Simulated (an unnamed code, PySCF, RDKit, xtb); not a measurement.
# CSO2F: a search for the lowest isomer

Task: start from the formula CSO2F (odd number of electrons), draw up candidate structures, narrow them down in stages, and characterise the one that lies lowest at 298.15 K.

The funnel: GFN2-xTB relaxations, single points with a density functional, relaxations at PBE0-D3(BJ)/def2-SVP, harmonic vibrations, and a last energy at a higher level. All values are calculated.

6 further runs of the same task are left out: 6 set aside as unsound or not needed.

## 1. Drawing up candidates

A program enumerates the bonding patterns with one Lewis structure each (two rings at most, one unusual centre or charged pair), with their diastereomers. O–O, O–halogen and N–halogen bonds and N–N–N chains are not drawn. That gives 13 candidates.

| label | SMILES | spin |
| --- | --- | --- |
| c042 | O=[C][S@](=O)F | doublet |
| c123 | [O]C(=O)SF | doublet |
| c170 | F[C]1OSO1 | doublet |
| c243 | O=S(=O)=[C]F | doublet |
| c361 | FS12O[C]1O2 | doublet |
| c374 | O=[S@@]1O[C]1F | doublet |
| c462 | O=[C]OSF | doublet |
| c595 | [O]SC(=O)F | doublet |
| c636 | FC12O[S]1O2 | doublet |
| c711 | O=[S@]1(F)=[C]O1 | doublet |
| c824 | [O][C@]1(F)OS1 | doublet |
| c949 | O=C1O[S]1F | doublet |
| c993 | O=C(F)O[S] | doublet |

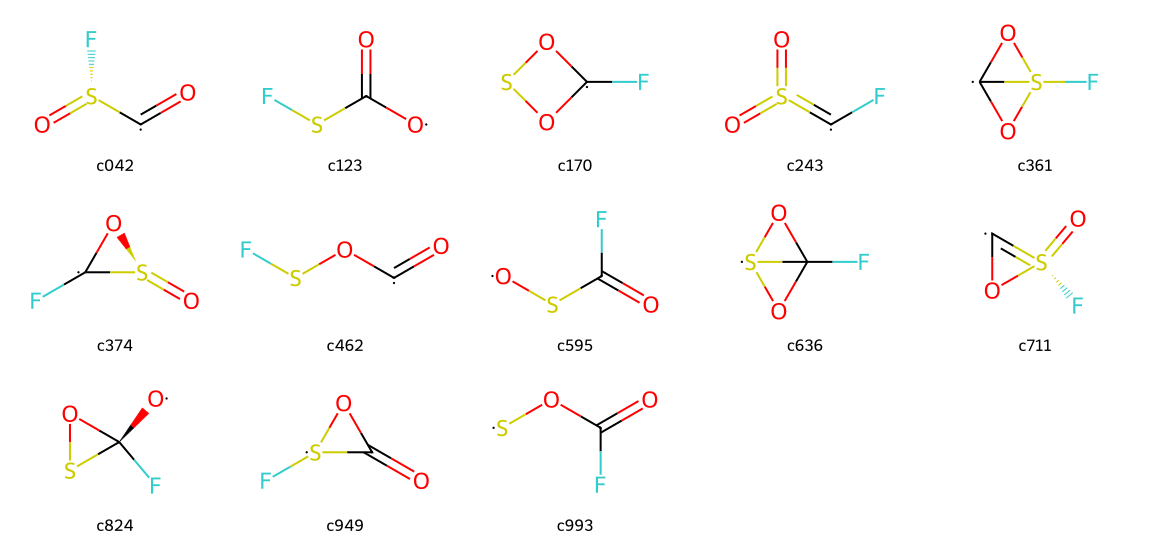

Structural formulas of the candidates.

Candidates are built by distance geometry, with a force field where one applies, in up to four conformers (letters a to d). 6 starts with atoms placed at random are added, to find patterns that the rules miss.

## 2. Search with GFN2-xTB

All 20 starts are relaxed the same way. One of them, c243a (enumerated, embedded by distance geometry and MMFF94), in full:

The input, start.xyz:

```xyz
5
c243a
C     -1.882927     0.348629     0.213385
F     -1.913432    -0.856286    -0.426384
O     -1.977889     2.761985    -0.133546
O     -2.878812     1.686238     1.965761
S     -1.795582     1.961603     1.106813
```

On the command line:

```sh
$ xtb start.xyz --gfn 2 --opt --uhf 1
```

Output, cut to the lines that bear on the results:

```text
* xtb version 6.7.1
[...]
          :  # basis functions                  26          :
[...]
          :  # electrons                        29          :
[...]
          :  Hamiltonian                  GFN2-xTB          :
[...]
          :  net charge                          0          :
          :  unpaired electrons                  1          :
[...]
   *** convergence criteria satisfied after 19 iterations ***
[...]
   *** GEOMETRY OPTIMIZATION CONVERGED AFTER 34 ITERATIONS ***
[...]
   *** convergence criteria satisfied after 3 iterations ***
[...]
         ::                     SUMMARY                     ::
         :::::::::::::::::::::::::::::::::::::::::::::::::::::
         :: total energy             -18.065756819633 Eh    ::
         :: gradient norm              0.000820266062 Eh/a0 ::
         :: HOMO-LUMO gap              1.583403204514 eV    ::
         ::.................................................::
         :: SCC energy               -18.135972999372 Eh    ::
         :: -> isotropic ES            0.040105905839 Eh    ::
         :: -> anisotropic ES          0.008834991380 Eh    ::
         :: -> anisotropic XC         -0.002950360803 Eh    ::
         :: -> dispersion             -0.003069553460 Eh    ::
         :: repulsion energy           0.070216179739 Eh    ::
         :: add. restraining           0.000000000000 Eh    ::
         :: total charge              -0.000000000000 e     ::
         :::::::::::::::::::::::::::::::::::::::::::::::::::::
[...]
        15        1.0000           -0.4104271             -11.1683 (HOMO)
        16                         -0.3522381              -9.5849 (LUMO)
[...]
     #   Z          covCN         q      C6AA      α(0)
     1   6          1.756    -0.079    33.449     9.353
     2   9          0.856    -0.080    10.061     3.747
     3   8          0.860    -0.449    22.688     6.386
     4   8          0.860    -0.462    22.969     6.426
     5  16          2.763     1.071   104.648    17.217
[...]
     #   Z sym  total        # sym  WBO       # sym  WBO       # sym  WBO
 ---------------------------------------------------------------------------
     1   6      2.613 --     2      1.247     5      1.008     4      0.194
                             3      0.164
     2   9      1.371 --     1      1.247
     3   8      2.117 --     5      1.764     1      0.164     4      0.156
     4   8      2.111 --     5      1.735     1      0.194     3      0.156
     5  16      4.575 --     3      1.764     4      1.735     1      1.008
 ---------------------------------------------------------------------------
[...]
molecular dipole:
                 x           y           z       tot (Debye)
 q only:        0.594      -0.333      -0.354
   full:        0.511      -0.395      -0.009       1.642
molecular quadrupole (traceless):
[...]
          | TOTAL ENERGY              -18.065756819633 Eh   |
          | GRADIENT NORM               0.000820266062 Eh/α |
          | HOMO-LUMO GAP               1.583403204514 eV   |
           -------------------------------------------------
[...]
```

## 3. The minima found

20 of the 20 relaxations converged; 5 ended on a minimum already found. 15 distinct structures remain:

| label | start | SMILES after | spin | energy (kcal/mol) | note |
| --- | --- | --- | --- | --- | --- |
| c462a | drawn and random | [F][S].[O][C][O] ‡ | doublet | -13.2 | fell apart |
| c949a | drawn | [F][S].[O][C][O] ‡ | doublet | -13.2 | fell apart |
| c123a | drawn | [F][S].[O][C][O] ‡ | doublet | -12.3 | fell apart |
| c361a | drawn | [F][S].[O][C][O] ‡ | doublet | -12.2 | fell apart |
| c170a | drawn | O=C(F)O[S] | doublet | 0.0 | bonds changed |
| c824a | drawn | O=C(F)O[S] | doublet | 0.9 | bonds changed |
| c595b | drawn | [O]SC(=O)F | doublet | 14.5 |  |
| c595a | drawn and random | [O]SC(=O)F | doublet | 14.9 |  |
| c711a | drawn | O=[C][S@](=O)F | doublet | 30.9 | bonds changed |
| c377 | random | O=[S@@]1O[C]1F | doublet | 47.5 |  |
| c636a | drawn | [F][C]1[O][S][O]1 ‡ | doublet | 48.5 |  |
| c374a | drawn | O=[S@@]1O[C]1F | doublet | 49.4 |  |
| c654 | random | [O][C][F].[O][S] ‡ | doublet | 76.4 | fell apart |
| c243a | drawn and random | [O][S]([O])[C][F] ‡ | doublet | 90.1 |  |
| c166 | random | [C][O].[F].[O][S] ‡ | doublet | 103.5 | fell apart |

‡ marks the bonded skeleton alone, with all bonds drawn single: no Lewis structure was assigned that passes a check against the bond lengths.

GFN2-xTB has no spin polarisation, so it can't rank spin states and is rough for open shells.

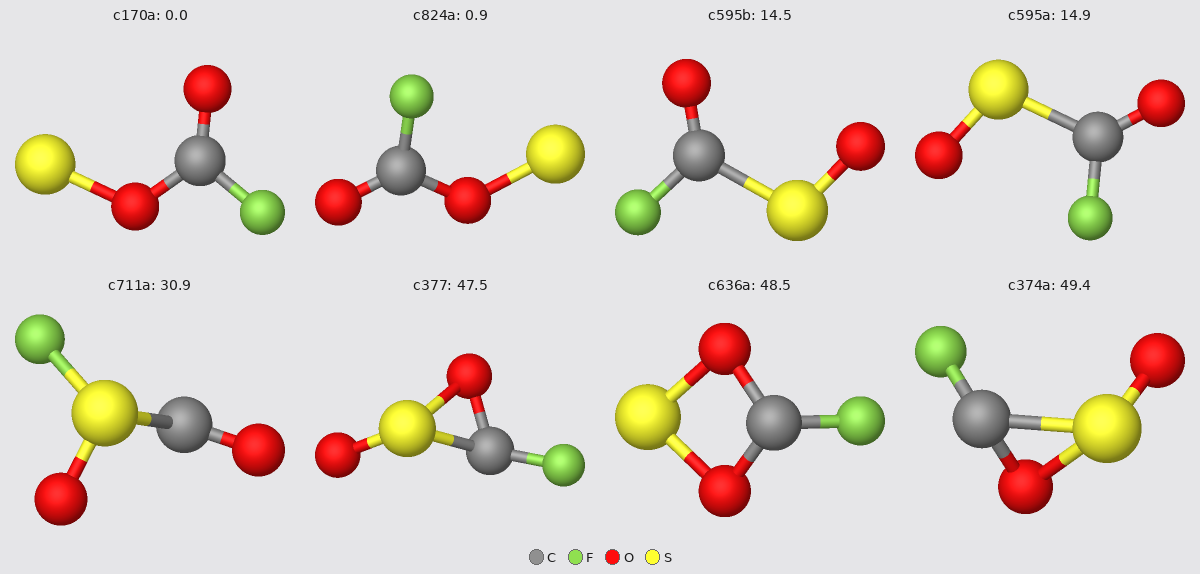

The 8 lowest minima that did not fall apart, with their GFN2-xTB energies in kcal/mol.

## 4. Screening with a density functional

A choice of the minima (the low ones first, few conformers of a pattern, up to a cap) and the lowest that fell apart get a single point at r2SCAN-D4/def2-SVP on the tight-binding geometry, and one at HF/STO-3G for comparison. The first, c170a:

The input, input.yaml:

```yaml
basis:
  gaussian:
    orbitals: def2-SVP
crystal:
  periodic: [false, false, false]
  atoms:
    - {symbol: C, position_ang: [-1.658523, 1.195503, 0.838676]}
    - {symbol: F, position_ang: [-1.277142, 0.369536, 1.825351]}
    - {symbol: O, position_ang: [-1.018072, 2.117081, 0.496035]}
    - {symbol: O, position_ang: [-2.820948, 0.745230, 0.402320]}
    - {symbol: S, position_ang: [-3.621919, 1.509415, -0.829131]}
hamiltonian:
  xc: r2scan
  dispersion: d4
magnetization:
  spin_polarized: true
  initial_magnetization: 1
scf:
  lower_state_search: off
```

On the command line:

```sh
$ dft run input.yaml --threads 1 --pin off --max-ram 2610MiB --events-out events.jsonl --progress --plain --runs-dir runs
```

Output, cut to the lines that bear on the results:

```text
Warning: RAYON_NUM_THREADS=1 ignored (pool sized by the plan → 1); use --threads N
Functional definition: r2SCAN
  name "r2SCAN"
[...]
797 factors; their error is unknown
[...]
mean field -18667.67496863 eV, -686.0244016925 hartree, gradient 4.6e-6 eV, S^2 0.754198; 0 other end points of the search recorded, 0 dependent functions left out
reference -18667.67497322 eV, -686.0244018613 hartree; 24, 23 occupied and 50, 51 virtual orbitals, 797 factors
Total energy: -18667.69897800 eV, -686.0252840208 hartree
Checks for a lower state left out: stability, starts, cluster_reference, orbital_swaps, neighbouring_geometries, increment
```

Wall time 3.6 s (1 thread of Arm Neoverse V2, shared host).

Relative energies in kcal/mol, each column from its lowest structure that stays in one piece:

| label | SMILES | spin | GFN2-xTB | HF/STO-3G | r2SCAN-D4/def2-SVP |
| --- | --- | --- | --- | --- | --- |
| c462a | [F][S].[O][C][O] ‡ | doublet | -13.2 | 28.4 | -4.1 |
| c170a | O=C(F)O[S] | doublet | 0.0 | 0.0 | 0.0 |
| c824a | O=C(F)O[S] | doublet | 0.9 | 3.2 | 1.7 |
| c595a | [O]SC(=O)F | doublet | 14.9 | 25.8 | 2.0 |
| c595b | [O]SC(=O)F | doublet | 14.5 | 26.1 | 2.1 |

‡ marks the bonded skeleton alone, with all bonds drawn single: no Lewis structure was assigned that passes a check against the bond lengths.

## 5. Third filter: density-functional geometries

4 candidates are relaxed at PBE0-D3(BJ)/def2-SVP (chosen among the lowest in one piece). The first, c170a:

Changes to input.yaml since step 4:

```diff
@@ -1,4 +1 @@
-basis:
-  gaussian:
-    orbitals: def2-SVP
 crystal:
@@ -11,5 +8,5 @@
     - {symbol: S, position_ang: [-3.621919, 1.509415, -0.829131]}
-hamiltonian:
-  xc: r2scan
-  dispersion: d4
+basis:
+  gaussian:
+    orbitals: def2-SVP
 magnetization:
@@ -17,3 +14,6 @@
   initial_magnetization: 1
-scf:
-  lower_state_search: off
+hamiltonian:
+  xc: {name: PBE0}
+  dispersion: d3bj
+relax:
+  f_tol: 0.003
```

On the command line:

```sh
$ dft run input.yaml --threads 1 --pin off --max-ram 2610MiB --events-out events.jsonl --progress --plain --runs-dir runs
```

Output, cut to the lines that bear on the results:

```text
Warning: RAYON_NUM_THREADS=1 ignored (pool sized by the plan → 1); use --threads N
[...]
Functional definition: PBE0
  name "PBE0"
[...]
759 factors; integrals over basis functions are off by at most 2.2e-4 eV
[...]
mean field -18660.32064726 eV, -685.7541353671 hartree, gradient 4.6e-7 eV, S^2 0.753143; 2 other end points of the search recorded, 0 dependent functions left out
[...]
reference -18660.32065878 eV, -685.7541357906 hartree; 24, 23 occupied and 50, 51 virtual orbitals, 759 factors
relax step   1: F+E_penalty+E_count = -18660.39745571 eV  Δ(F+E_penalty+E_count) = +0.000e0 eV  max|allowed force component| = 1.281e0 eV/Å  Δτ_max = 0.0000 Å  (119 SCF iters, accepted)
[...]
relax step   6: F+E_penalty+E_count = -18660.43744116 eV  Δ(F+E_penalty+E_count) = -3.045e-6 eV  max|allowed force component| = 1.273e-2 eV/Å  Δτ_max = 0.0004 Å  (41 SCF iters, accepted)
[...]
relax step   7: F+E_penalty+E_count = -18660.43744367 eV  Δ(F+E_penalty+E_count) = -2.504e-6 eV  max|allowed force component| = 7.337e-4 eV/Å  Δτ_max = 0.0003 Å  (50 SCF iters, accepted)
759 factors; integrals over basis functions are off by at most 1.8e-4 eV
[...]
mean field -18660.36044349 eV, -685.7555978518 hartree, gradient 4.9e-6 eV, S^2 0.753118; 3 other end points of the search recorded, 0 dependent functions left out
[...]
reference -18660.36045495 eV, -685.7555982727 hartree; 24, 23 occupied and 50, 51 virtual orbitals, 759 factors
Total energy: -18660.43745512 eV, -685.7584279768 hartree
Atom 0 at    -1.645803     1.188258     0.854109 Å, force    -0.000212    -0.000417     0.000408 eV/Å
Atom 1 at    -1.276599     0.378790     1.817635 Å, force    -0.000734     0.000168    -0.000694 eV/Å
Atom 2 at    -1.031427     2.120439     0.483609 Å, force     0.000146     0.000312    -0.000258 eV/Å
Atom 3 at    -2.837666     0.724602     0.408312 Å, force     0.000417     0.000375    -0.000143 eV/Å
Atom 4 at    -3.605108     1.524675    -0.830413 Å, force     0.000382    -0.000438     0.000687 eV/Å
Dipole moment:    -0.249207    -0.065454    -0.120524 e Å
```

It took 37 s on 1 thread of Arm Neoverse V2, shared host.

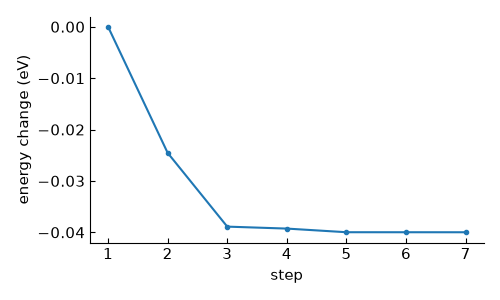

Energy along the run, all evaluated steps.

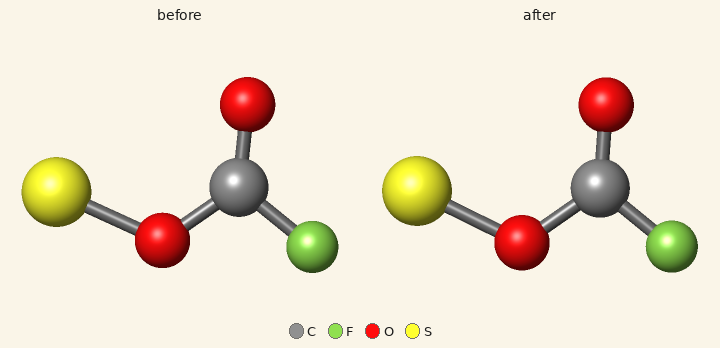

Before and after, at one scale.

After the run. Bond lengths: C1–F2 1.311 Å, C1–O3 1.176 Å, C1–O4 1.354 Å, O4–S5 1.662 Å. Angles: F2–C1–O3 125.0°, F2–C1–O4 106.2°, O3–C1–O4 128.8°, C1–O4–S5 119.1°. A long bond or contact: O3–S5 2.950 Å.

## 6. After refinement

| label | spin | r2SCAN-D4/def2-SVP (kcal/mol) | PBE0-D3(BJ)/def2-SVP, relaxed (kcal/mol) | time |
| --- | --- | --- | --- | --- |
| c170a | doublet | 0.0 | 0.0 | 37 s |
| c824a | doublet | 1.7 | 1.7 | 40 s |
| c595a | doublet | 2.0 | 4.2 | 23 s |
| c595b | doublet | 2.1 | 4.4 | 23 s |

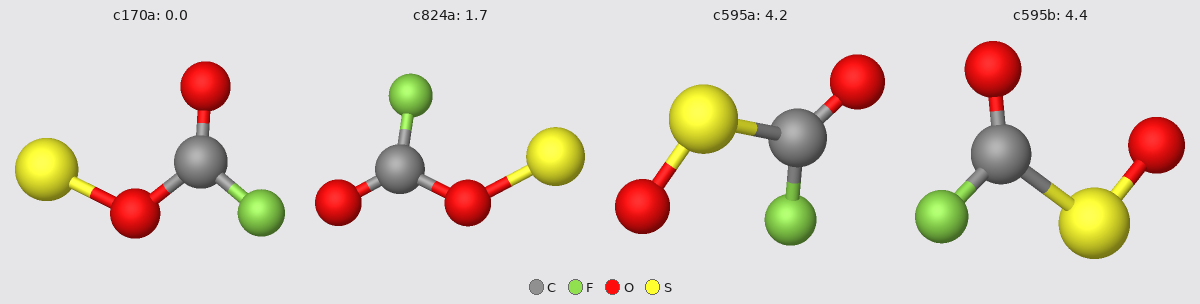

The relaxed structures, with energies at PBE0-D3(BJ)/def2-SVP in kcal/mol.

## 7. Vibrations and thermal terms

The lowest few in one piece go on as finalists. Harmonic vibrations at PBE0-D3(BJ)/def2-SVP test each finalist and give the zero-point energy and the thermal terms. The first, c170a:

The input, input.yaml:

```yaml
crystal:
  periodic: [false, false, false]
  atoms:
    - {symbol: C, position_ang: [-1.645803, 1.188258, 0.854109]}
    - {symbol: F, position_ang: [-1.276599, 0.378790, 1.817635]}
    - {symbol: O, position_ang: [-1.031427, 2.120439, 0.483609]}
    - {symbol: O, position_ang: [-2.837666, 0.724602, 0.408312]}
    - {symbol: S, position_ang: [-3.605108, 1.524675, -0.830413]}
basis:
  gaussian: {orbitals: def2-SVP}
magnetization: {spin_polarized: true, initial_magnetization: 1}
hamiltonian: {xc: {name: PBE0}, dispersion: d3bj}
scf: {lower_state_search: off}
phonons: {}
```

On the command line:

```sh
$ dft run input.yaml --threads 1 --pin off --max-ram 2610MiB --events-out events.jsonl --progress --plain --runs-dir runs
```

Output, cut to the lines that bear on the results:

```text
Warning: RAYON_NUM_THREADS=1 ignored (pool sized by the plan → 1); use --threads N
[... 2 set-up lines as earlier in the session ...]
[...]
760 factors; integrals over basis functions are off by at most 2.0e-4 eV
[...]
mean field -18660.36044702 eV, -685.7555979812 hartree, gradient 4.7e-6 eV, S^2 0.753118; 0 other end points of the search recorded, 0 dependent functions left out
[...]
reference -18660.36045848 eV, -685.7555984026 hartree; 24, 23 occupied and 50, 51 virtual orbitals, 760 factors
[...]
760 factors; integrals over basis functions are off by at most 2.0e-4 eV
[...]
mean field -18660.36024923 eV, -685.7555907126 hartree, gradient 2.9e-6 eV, S^2 0.753116; 0 other end points of the search recorded, 0 dependent functions left out
[...]
reference -18660.36026069 eV, -685.7555911338 hartree; 24, 23 occupied and 50, 51 virtual orbitals, 760 factors
[...]
mean field -18660.36040766 eV, -685.7555965349 hartree, gradient 2.2e-6 eV, S^2 0.753119; 0 other end points of the search recorded, 0 dependent functions left out
[...]
reference -18660.36041913 eV, -685.7555969563 hartree; 24, 23 occupied and 50, 51 virtual orbitals, 760 factors
Total energy: -18660.43745865 eV, -685.7584281067 hartree
Atom 0 at    -1.645803     1.188258     0.854109 Å, force    -0.000185    -0.000368     0.000384 eV/Å
Atom 1 at    -1.276599     0.378790     1.817635 Å, force    -0.000720     0.000159    -0.000676 eV/Å
Atom 2 at    -1.031427     2.120439     0.483609 Å, force     0.000112     0.000266    -0.000242 eV/Å
Atom 3 at    -2.837666     0.724602     0.408312 Å, force     0.000410     0.000383    -0.000154 eV/Å
Atom 4 at    -3.605108     1.524675    -0.830413 Å, force     0.000383    -0.000440     0.000688 eV/Å
Dipole moment:    -0.249207    -0.065455    -0.120523 e Å
Vibrations: 101.82 248.63 474.15 671.64 761.41 857.55 1035.11 1275.36 2006.79 cm⁻¹, zero-point energy 0.460753 eV
Checks for a lower state left out: stability, starts, cluster_reference, orbital_swaps, neighbouring_geometries, increment
```

Run time: 57 s. Hardware: 1 thread of Arm Neoverse V2, shared host.

## 8. Zero-point energy and free-energy terms

At 298.15 K and 1 atm, ideal gas, rigid rotor and harmonic oscillator:

| label | SMILES | spin | point group | lowest mode (cm⁻¹) | zero-point (kcal/mol) | G − E (kcal/mol) |
| --- | --- | --- | --- | --- | --- | --- |
| c170a | O=C(F)O[S] | doublet | Cs | 102 | 10.6 | -7.8 |
| c824a | O=C(F)O[S] | doublet | Cs | 75 | 10.5 | -8.1 |
| c595a | [O]SC(=O)F | doublet | Cs | 114 | 9.7 | -8.9 |
| c595b | [O]SC(=O)F | doublet | Cs | 122 | 9.6 | -8.9 |

## 9. Last filter: a higher level

Single points at CCSD(T)/def2-SVP + MP2/def2-TZVPP - MP2/def2-SVP on the refined geometries decide the order.

c170a, CCSD(T)/def2-SVP:

Changes to input.yaml since step 7:

```diff
@@ -9,6 +9,11 @@
 basis:
-  gaussian: {orbitals: def2-SVP}
-magnetization: {spin_polarized: true, initial_magnetization: 1}
-hamiltonian: {xc: {name: PBE0}, dispersion: d3bj}
-scf: {lower_state_search: off}
-phonons: {}
+  gaussian:
+    orbitals: def2-SVP
+magnetization:
+  spin_polarized: true
+  initial_magnetization: 1
+correlation:
+  method: ccsd_t
+  frozen_orbitals: {S: 5, O: 1, F: 1, C: 1}
+scf:
+  omitted_lower_state_checks: [cluster_reference]
```

On the command line:

```sh
$ dft run input.yaml --threads 1 --pin off --max-ram 2610MiB --events-out events.jsonl --progress --plain --runs-dir runs
```

Output, cut to the lines that bear on the results:

```text
Warning: RAYON_NUM_THREADS=1 ignored (pool sized by the plan → 1); use --threads N
Functional definition: HF
  name "HF"
[...]
693 factors; integrals over basis functions are off by at most 7.8e-4 eV
[...]
mean field -18617.15116561 eV, -684.1676861780 hartree, gradient 2.3e-6 eV, S^2 0.760250; 4 other end points of the search recorded, 0 dependent functions left out
9 core orbitals not correlated: weight in the atoms' cores, before any rotation towards them, 1.000 or more for the frozen orbitals, at most 0.000 for the correlated occupied ones
reference -18617.15116561 eV, -684.1676861780 hartree; 15, 14 occupied and 50, 51 virtual orbitals, 693 factors
second order -20.88922054 eV of doubles, -0.00000000 eV of singles
cycle   1  -20.69927810 eV  change    1.9e-1 eV  update   1.2e-1
[...]
cycle  11  -21.43725064 eV  change   -5.0e-7 eV  update   1.7e-5
perturbative correction -0.61519965 eV, -0.0226081701 hartree
Total energy: -18639.20361591 eV, -684.9780987786 hartree
Checks for a lower state left out: cluster_reference
```

Wall time 15 s (1 thread of Arm Neoverse V2, shared host).

## 10. c170a at MP2/def2-TZVPP

Changes to input.yaml since step 9:

```diff
@@ -9,11 +9,4 @@
 basis:
-  gaussian:
-    orbitals: def2-SVP
-magnetization:
-  spin_polarized: true
-  initial_magnetization: 1
-correlation:
-  method: ccsd_t
-  frozen_orbitals: {S: 5, O: 1, F: 1, C: 1}
-scf:
-  omitted_lower_state_checks: [cluster_reference]
+  gaussian: {orbitals: def2-TZVPP}
+magnetization: {spin_polarized: true, initial_magnetization: 1}
+correlation: {method: mp2, frozen_orbitals: {S: 5, O: 1, F: 1, C: 1}}
```

On the command line:

```sh
$ dft run input.yaml --threads 1 --pin off --max-ram 2610MiB --events-out events.jsonl --progress --plain --runs-dir runs
```

Output, cut to the lines that bear on the results:

```text
Warning: RAYON_NUM_THREADS=1 ignored (pool sized by the plan → 1); use --threads N
[... 2 set-up lines as earlier in the session ...]
[...]
1072 factors; integrals over basis functions are off by at most 7.3e-4 eV
[...]
mean field -18630.68591213 eV, -684.6650789384 hartree, gradient 3.1e-6 eV, S^2 0.766192; 4 other end points of the search recorded, 0 dependent functions left out
9 core orbitals not correlated: weight in the atoms' cores, before any rotation towards them, 1.000 or more for the frozen orbitals, at most 0.000 for the correlated occupied ones
reference -18630.68591213 eV, -684.6650789384 hartree; 15, 14 occupied and 142, 143 virtual orbitals, 1072 factors
second order -27.03176092 eV of doubles, -0.00000000 eV of singles
Total energy: -18657.71767305 eV, -685.6584778293 hartree
```

Run time: 15 s. Hardware: 1 thread of Arm Neoverse V2, shared host.

[end of part 1 of 2]
